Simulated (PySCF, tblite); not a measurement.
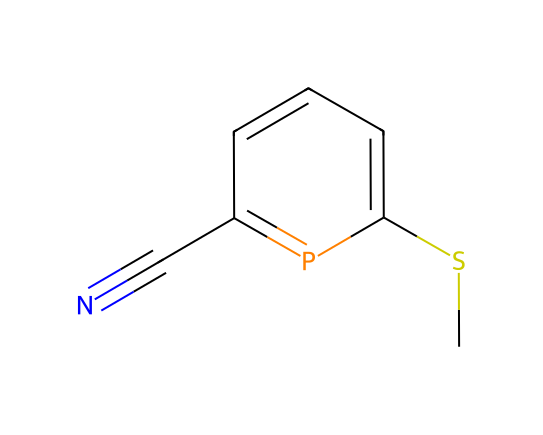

2D structure.

Question: Transcribe the drawing into SMILES.

Answer: CSc1cccc(C#N)p1

Question: What is the molecular formula?

Answer: C7H6NPS.

Question: An optimisation with GFN2-xTB gave a structure of which point group?

Answer: Cs. Other conformers may differ.

The parts below concern this one geometry. Atoms keep their numbers from picture to picture. The computed structure is the end point of a GFN2-xTB optimisation. A GFN2-xTB frequency run at this geometry shows a minimum.

**Geometry**

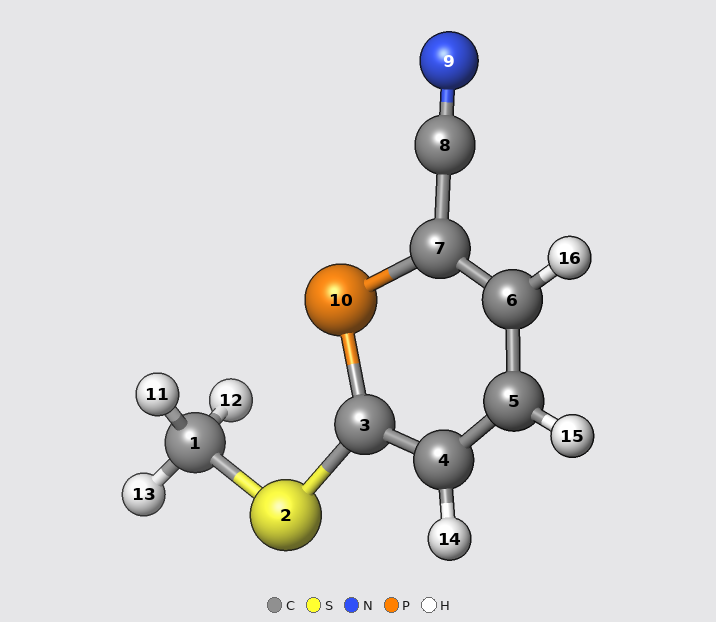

A GFN2-xTB frequency run at this geometry shows a minimum.

Question: What is the geometry at C6?

Answer: C6 has 3 neighbours (C5 at 1.38, C7 at 1.39, H16 at 1.08 Å); the arrangement is trigonal planar.

Question: How are the neighbours of atom 1 arranged?

Answer: C1 has 4 neighbours (S2 at 1.81, H11 at 1.09, H12 at 1.09, H13 at 1.09 Å); the arrangement is tetrahedral.

Question: What is the geometry at C4?

Answer: C4 has 3 neighbours (C3 at 1.39, C5 at 1.38, H14 at 1.08 Å); the arrangement is trigonal planar.

Question: What is the geometry at C5?

Answer: C5 has 3 neighbours (C4 at 1.38, C6 at 1.38, H15 at 1.08 Å); the arrangement is trigonal planar.

Question: What is the dihedral angle C8–C7–P10–C3?

Answer: 180° in size, that is anti.

**Electronic properties**

A GFN2-xTB frequency run at this geometry shows a minimum. Level of theory: PBE0/pcSseg-1, gas phase (PySCF 2.14.0).

Predict the main results.

- dipole moment: 4.54 D
- HOMO energy (Kohn–Sham orbital): −6.77 eV
- LUMO energy (Kohn–Sham orbital): −2.44 eV
- HOMO–LUMO gap: 4.33 eV

**Ring current**

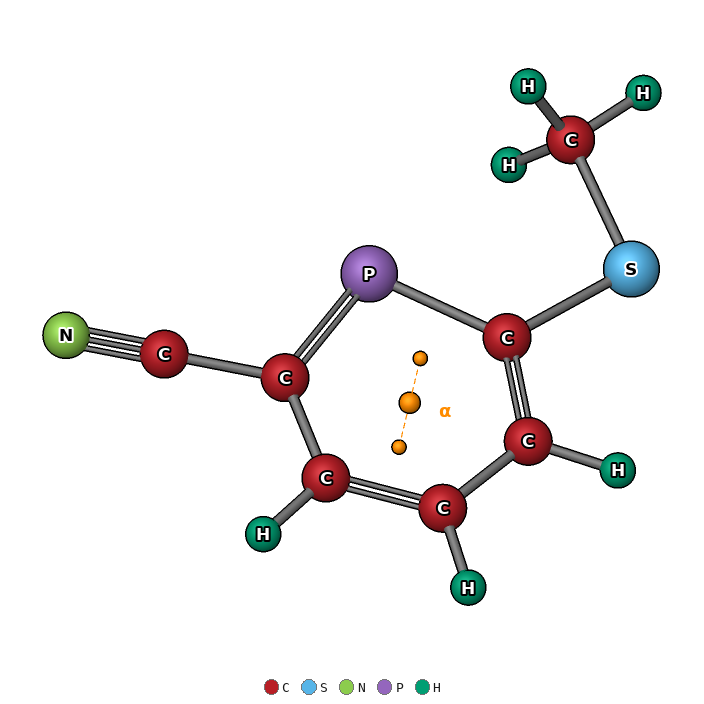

The small points mark where nucleus-independent chemical shifts (NICS) were computed: at the centre of each lettered ring and 1 Å above and below it. A GFN2-xTB frequency run at this geometry shows a minimum. Properties computed with GIAO PBE0/pcSseg-1 NMR shielding, non-relativistic, gas phase (PySCF 2.14.0).

Give NICS(0), NICS(1) and the out-of-plane component NICS(1)zz for each ring (means of the two sides).

```csv
ring,members,NICS(0),NICS(1),NICS(1)zz
α,C5P,−7.0,−9.7,−22.8
```

Values in ppm.

Question: What do the values say about the ring currents?

Answer: Ring α: diatropic, as in an aromatic ring. NICS is one index among several.

**Charges**

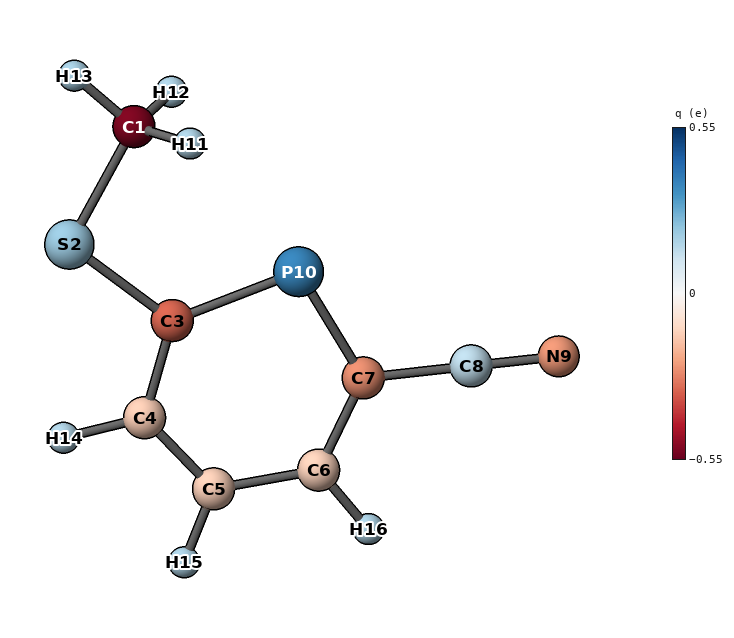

Atoms are coloured by their IAO charges. A GFN2-xTB frequency run at this geometry shows a minimum. Method: PBE0/pcSseg-1, gas phase (PySCF 2.14.0).

List the IAO charges.

| atom | value (e) |
| --- | --- |
| C1 | −0.51 |
| S2 | 0.20 |
| C3 | −0.32 |
| C4 | −0.13 |
| C5 | −0.13 |
| C6 | −0.12 |
| C7 | −0.25 |
| C8 | 0.14 |
| N9 | −0.24 |
| P10 | 0.36 |
| H11 | 0.17 |
| H12 | 0.17 |
| H13 | 0.18 |
| H14 | 0.16 |
| H15 | 0.17 |
| H16 | 0.17 |

The geometry is semi-empirical. Around P such bond lengths and angles can be off by a tenth of an ångström or more and by several degrees, and values that hang on the shape move with them.

Wall time with 16 atoms in the input: PBE0/pcSseg-1 NMR shielding in PySCF, 44 s, on one thread of Arm Neoverse V1. The hosts were shared, so the times are rough.
